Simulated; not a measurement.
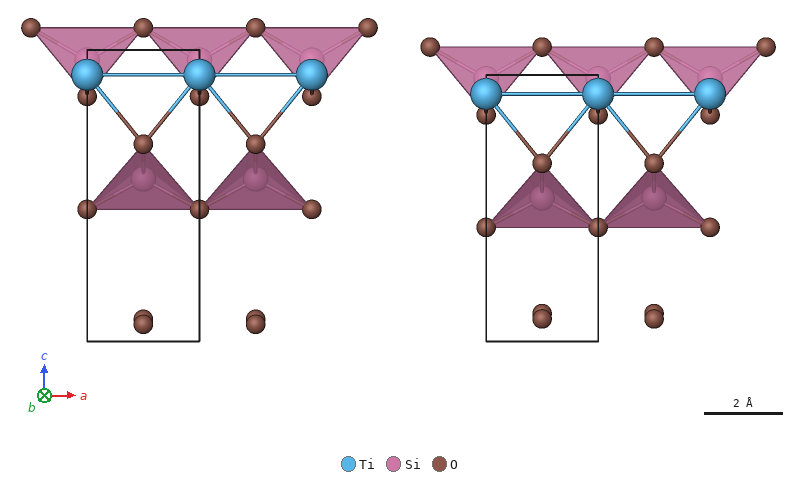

Two geometries of solid TiSi$_{3}$O$_{8}$ (built on the tetragonal host type), drawn at one scale. One is the start of a relaxation, the other its converged end. Style: polyhedral. Shown: the cell of the calculation, repeated 2 × 1 × 1 with one cell outlined, along the b axis.

Computed with DFT, r2SCAN, plane waves, PAW. Settings: plane-wave cutoff 500 eV; k-point mesh 8 × 4 × 4; occupations fermi dirac; smearing width 0.02 eV; no spin polarisation; cell and atoms relaxed; force threshold 0.005 eV/Å.

Which one is relaxed?

Answer. The right one is the relaxed one. The atom that moves furthest relative to the cell is an O atom (0.20 Å along +c). By element the largest moves are O 0.20 Å, Si 0.14 Å, Ti 0.09 Å. The drawn cell changes as follows: a 2.896 → 2.886 Å (−0.3 %), b 6.341 → 6.262 Å (−1.2 %), c 7.514 → 6.870 Å (−8.6 %); the volume changes by −10.0 %. Among the contacts that change: O–Ti 1.900 → 1.878 Å, O–Si 1.812 → 1.791 Å, O–Si 1.644 → 1.625 Å, O–Si 1.658 → 1.642 Å. Among the angles between lasting bonds that change: Si–O–Si 154.7° → 152.6°. The space group stays Pmm2 (No. 25). After 9 accepted moves (12 points after the start) the energy has fallen by 11.3 meV per atom. The largest force component goes from 0.5 to 0.0035 eV/Å. Pressure: −5.72 GPa at the start and −0.02 GPa at the end. The line search rejected the trial step at point 4 of the run, counted from 0. At 2 points the geometry stayed and the basis and grid were re-selected for the new cell (energy shift of 0.8 meV per atom at most each time). The run took 41 s on 1 × NVIDIA H100 80GB HBM3 with 2 threads of AMD EPYC 7R13 Processor (Zen 3) (shared host), peak memory 1.3 GiB.

Limits of the set-up: without a dispersion correction the spacing of layers or molecules that only dispersion holds together is unreliable.
